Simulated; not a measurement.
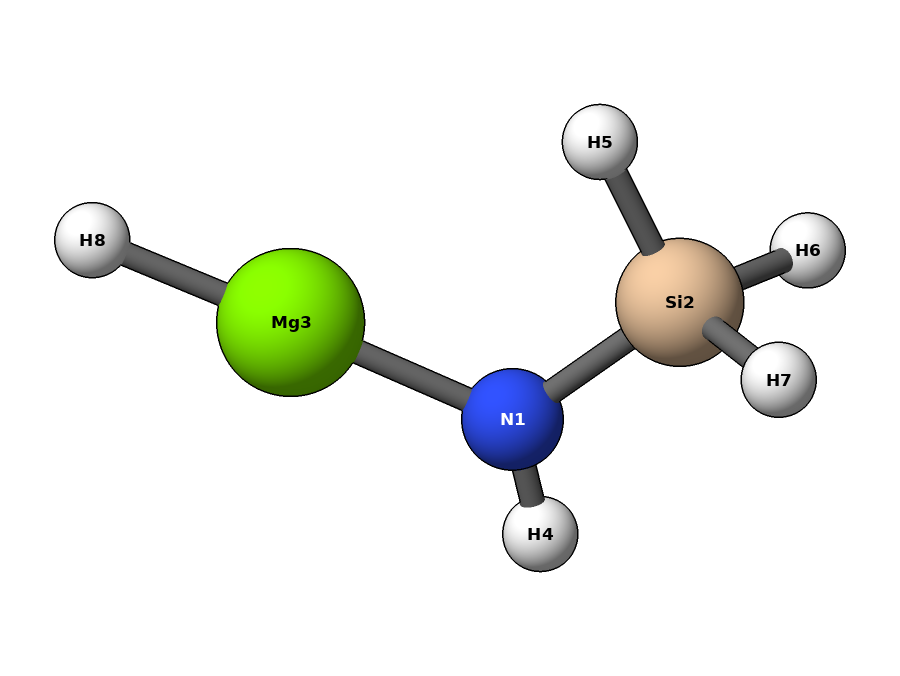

The questions are on Mulliken charges. Computed geometry: PBE0-D4/def2-TZVP optimisation. No frequency run is at hand to confirm it as a minimum. Level of theory: RKS PBE0-D4/def2-TZVP.

> Which atom carries the highest charge (most positive or least negative)?

Mg3 (0.57 e).

> And the lowest?

N1 (−0.76 e).

Give the Mulliken charges atom by atom.

```csv
atom,value (e)
N1,−0.76
Si2,0.25
Mg3,0.57
H4,0.22
H5,−0.07
H6,−0.05
H7,−0.05
H8,−0.12
```

Mulliken values depend strongly on the basis set and can even reverse the polarity of a bond.

Timing: the PBE0-D4/def2-TZVP run behind this (8 atoms in its input) took 9 s (wall time) on 2 threads of AMD EPYC 9R45. The host was shared with other jobs. The program was a development build.
